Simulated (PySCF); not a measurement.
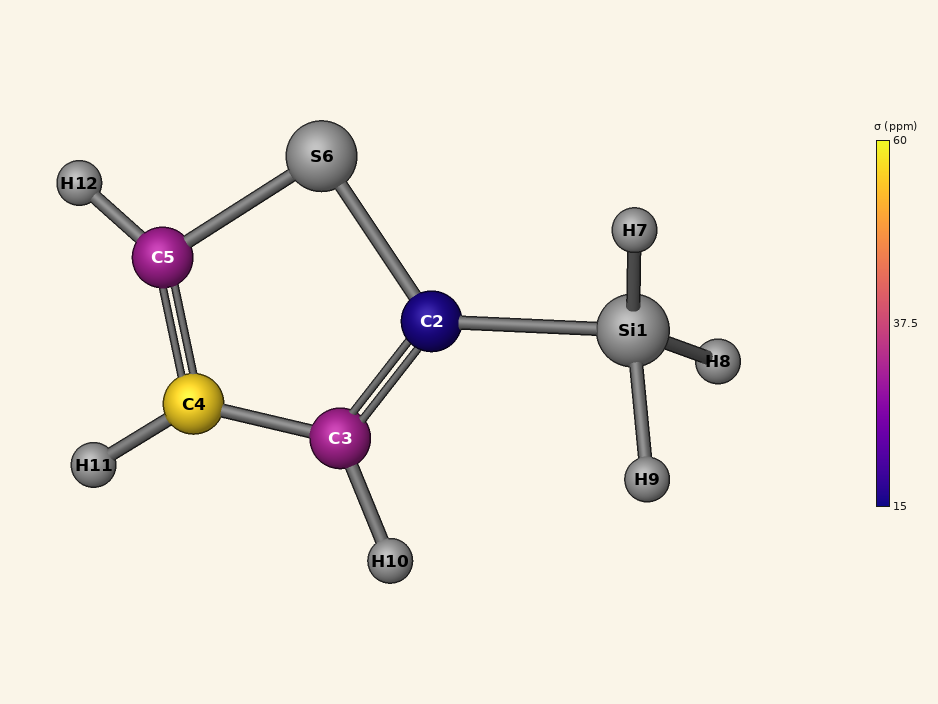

Atoms are coloured by their isotropic NMR shieldings (C only, the others grey). Geometry: a frame of a GFN2-xTB molecular-dynamics simulation, not a minimum. Properties computed with GIAO PBE0/pcSseg-1 NMR shielding, non-relativistic, gas phase (PySCF 2.14.0).

Q: Which C atom is the most shielded (lowest chemical shift)?

A: C4 (56.1 ppm).

Q: Which C atom is the least shielded (highest chemical shift)?

A: C2 (16.0 ppm).

Q: How wide is the range of C shifts?

A: 40.1 ppm.

Give the isotropic NMR shieldings of the C atoms atom by atom.

| atom | σ (ppm) |
| --- | --- |
| C2 | 16.0 |
| C3 | 32.1 |
| C4 | 56.1 |
| C5 | 31.8 |

Time and hardware: the PBE0/pcSseg-1 NMR shielding run behind this (12 atoms in its input) took 35 s on one thread (processor not recorded).
